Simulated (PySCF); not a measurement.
# C$_{6}$H$_{4}$F$_{3}$ (charge +1): NMR shielding calculation

- system: C$_{6}$H$_{4}$F$_{3}$, charge +1, SMILES FC1=CCC=C(F)C1=[F+]
- method: GIAO PBE0/pcSseg-1 NMR shielding, non-relativistic, gas phase (PySCF 2.14.0)

The geometry comes from this level: PBE0-D3(BJ)/def2-SVP. Figures and captions count atoms from 1; the log counts them from 0 in places.

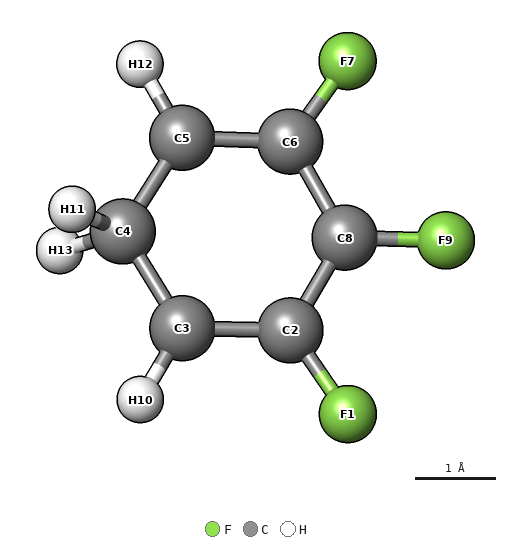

Figure 1. The input geometry (ball-and-stick view, seen at a tilt; atoms are numbered from 1 in the order of the input). Bond lengths as drawn: C–C 1.36 to 1.46 Å, C–F 1.28 to 1.30 Å and C–H 1.09 to 1.11 Å.

## Input file
```
{"job": {"kind": "nmr", "xc": "PBE0", "basis": "pcSseg-1", "pop": false}, "charge": 1, "multiplicity": 1}
F     -1.905674     1.873433    -0.318137
C     -1.028767     0.927841    -0.132733
C     -1.346613    -0.299902     0.369037
C     -0.310912    -1.317303     0.551476
C      1.064074    -0.981336     0.181971
C      1.360099     0.251345    -0.320023
F      2.561439     0.611295    -0.670408
C      0.322552     1.211537    -0.471493
F      0.616848     2.367900    -0.930754
H     -2.384855    -0.521681     0.633770
H     -0.615266    -2.250778     0.023705
H      1.862122    -1.719867     0.305297
H     -0.331483    -1.679092     1.605554
```

The first line tells a small driver script what to run in PySCF; the rest is the geometry in Å.

Launch command:
```bash
OMP_NUM_THREADS=1 python <driver script> task.json out
```

## Output
```
coarse grid: 12256 points
cycle   1  E = -529.4384358078  dE =  2.113e+00  |g| = 7.753e-01  |ddm| = 3.569e+00
cycle   2  E = -529.2336289733  dE =  2.048e-01  |g| = 1.338e+00  |ddm| = 1.511e+00
cycle   3  E = -529.5505368073  dE = -3.169e-01  |g| = 7.025e-02  |ddm| = 1.003e+00
cycle   4  E = -529.5511319456  dE = -5.951e-04  |g| = 4.442e-02  |ddm| = 9.222e-02
cycle   5  E = -529.5515972897  dE = -4.653e-04  |g| = 1.920e-02  |ddm| = 5.304e-02
cycle   6  E = -529.5516775147  dE = -8.022e-05  |g| = 3.249e-03  |ddm| = 1.710e-02
cycle   7  E = -529.5516797423  dE = -2.228e-06  |g| = 6.090e-04  |ddm| = 2.724e-03
final grid: 123552 points
cycle   8  E = -529.6209170503  dE = -3.590e-05  |g| = 6.138e-03  |ddm| = 3.127e-02
cycle   9  E = -529.6209089828  dE =  8.067e-06  |g| = 9.215e-03  |ddm| = 1.105e-02
cycle  10  E = -529.6209255626  dE = -1.658e-05  |g| = 1.305e-03  |ddm| = 7.267e-03
cycle  11  E = -529.6209258681  dE = -3.055e-07  |g| = 2.939e-04  |ddm| = 1.365e-03
cycle  12  E = -529.6209258844  dE = -1.633e-08  |g| = 1.596e-04  |ddm| = 3.726e-04
cycle  13  E = -529.6209258908  dE = -6.377e-09  |g| = 2.586e-05  |ddm| = 1.365e-04
cycle  14  E = -529.6209258909  dE = -1.285e-10  |g| = 1.077e-05  |ddm| = 2.509e-05
```

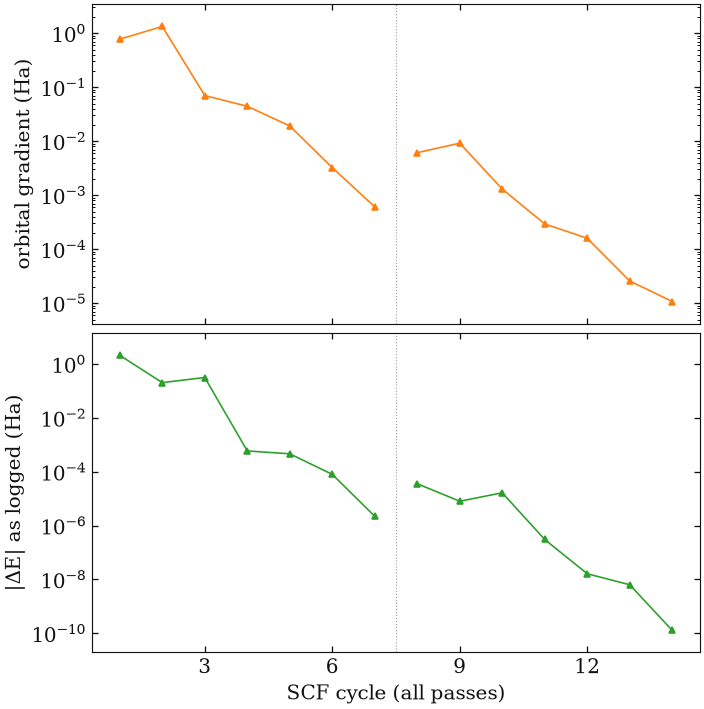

Figure 2. Convergence of the self-consistent field: orbital gradient and size of the energy change against the SCF cycle. The dotted line marks the change from a coarse to the final integration grid. The first 7 cycles use a coarse grid, the final grid takes over at cycle 8, and the field converges after 14 cycles in all.

```
converged SCF energy = -529.6209258909

GIAO shielding tensors (ppm)
atom      isotropic    diamagn.    paramagn.     s11        s22        s33       span
  0 F      285.714     471.211    -185.496    199.317    234.064    423.763    224.446
  1 C       22.027     251.543    -229.516    -51.629     25.535     92.174    143.803
  2 C       13.878     260.799    -246.922    -98.207    -23.230    163.070    261.278
  3 C      139.288     253.700    -114.413     93.115    144.174    180.573     87.458
  4 C       14.188     260.824    -246.636    -97.794    -22.794    163.151    260.946
  5 C       22.030     251.608    -229.578    -51.815     25.713     92.193    144.008
  6 F      285.793     471.164    -185.371    199.698    233.504    424.177    224.479
  7 C       -0.459     253.230    -253.689    -71.045    -23.901     93.567    164.612
  8 F      195.906     468.854    -272.948     41.034     62.699    483.985    442.950
  9 H       22.278      27.827      -5.548     20.134     20.674     26.027      5.893
 10 H       25.982      26.104      -0.122     20.862     23.874     33.209     12.347
 11 H       22.278      27.749      -5.471     20.133     20.689     26.013      5.880
 12 H       25.981      26.039      -0.058     20.870     23.870     33.202     12.333
```

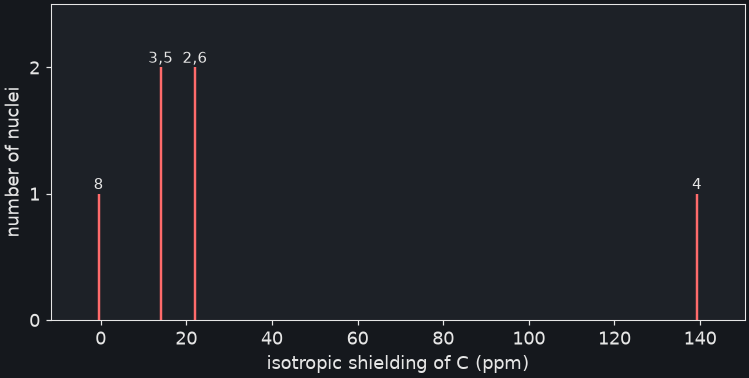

Figure 3. Isotropic shieldings of the carbon nuclei in this fixed geometry, labelled by atom number; shielding grows to the right, so chemical shift grows to the left. The least shielded is C8 (−0.5 ppm), the most shielded C4 (139.3 ppm).

## Results in brief

| quantity | value |
| --- | --- |
| outcome | converged |
| total energy | −529.620926 hartree |
| HOMO | −13.52 eV |
| LUMO | −9.04 eV |
| isotropic shielding, F | 195.9 to 285.8 ppm |
| isotropic shielding, C | −0.5 to 139.3 ppm |
| isotropic shielding, H | 22.3 to 26.0 ppm |
| hardware | 1 CPU thread, shared host |
| wall time | 19 s |
| peak memory | 1 GiB |

Hardware: one thread of Arm Neoverse V2. The machine was shared with other jobs.
